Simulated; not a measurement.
```sh
dft run in.yaml --threads 2 --pin off --events-out ev --progress --plain --max-ram 4352MiB
```

```yaml
crystal:
  periodic: [false, false, false]
  atoms:
    - {symbol: C, position_ang: [-0.256971, 0.500135, -0.114754]}
    - {symbol: N, position_ang: [-0.474791, -0.786046, 0.553273]}
    - {symbol: C, position_ang: [0.702333, -0.601968, 0.125142]}
    - {symbol: S, position_ang: [2.249027, -1.169763, -0.056808]}
    - {symbol: H, position_ang: [-0.680155, 0.612269, -1.107666]}
    - {symbol: H, position_ang: [-0.207575, 1.378140, 0.521013]}
    - {symbol: H, position_ang: [2.040235, -2.353957, 0.560554]}
    - {symbol: H, position_ang: [-1.116120, -1.406807, 1.031143]}
basis:
  gaussian: {orbitals: def2-TZVPP}
total_charge: 1
hamiltonian: {xc: {name: wB97M-V}}
```

Work out the structure from the coordinates.

The species is C2H4NS(+). This geometry has Cs symmetry. Coordination, clear cases only: 1 S bent.

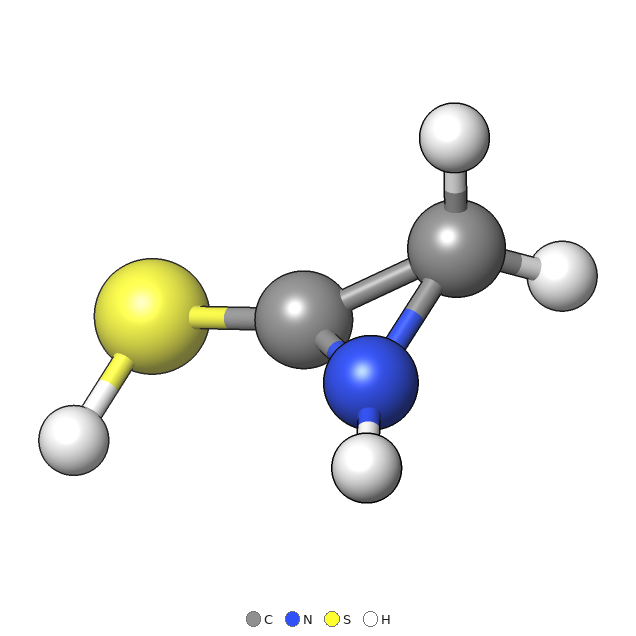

Timing: the wB97M-V/def2-TZVPP run behind this (8 atoms in its input) took 14 s of wall time on 2 threads of Arm Neoverse N1. The host was shared with other jobs. The program was a development build.
